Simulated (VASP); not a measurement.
Re

```xyz
1
Lattice="2.4831 0.0000 0.0000 0.0000 2.4831 0.0000 0.0000 0.0000 2.4831" Properties=species:S:1:pos:R:3 pbc="T T T"
Re    0.0000    0.0000    0.0000
```

Space group Pm-3m; a generated structure, not necessarily the stable one; changed on purpose from its base cell (volume × 0.88); computed pressure about 40 GPa in this cell.

Method: VASP, VASP Kohn-Sham DFT of a periodic cell, RPBE, VASP PAW PBE potentials, recommended.

Q: Predict the valence pseudo-density and electron localisation function between the atoms.

A: Re–Re (2.48 Å): the density is about 0.59 e/Å³ at the midpoint; the ELF is about 0.45 at the midpoint.

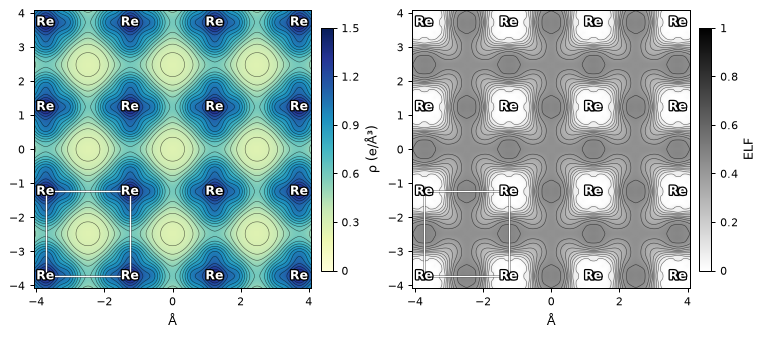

Computed valence pseudo-density and electron localisation function on the (010) plane of the conventional cell, in this order. 

In a PAW calculation such maps are meaningful between the atoms, not at the nuclei.

The RPBE single point behind this needed 6.8 s of wall time on one MPI rank of Intel Xeon 6975P-C (Granite Rapids). Command: `mpirun -np 1 vasp_std > vasp.out`. The host was shared with other jobs, which can slow a run.
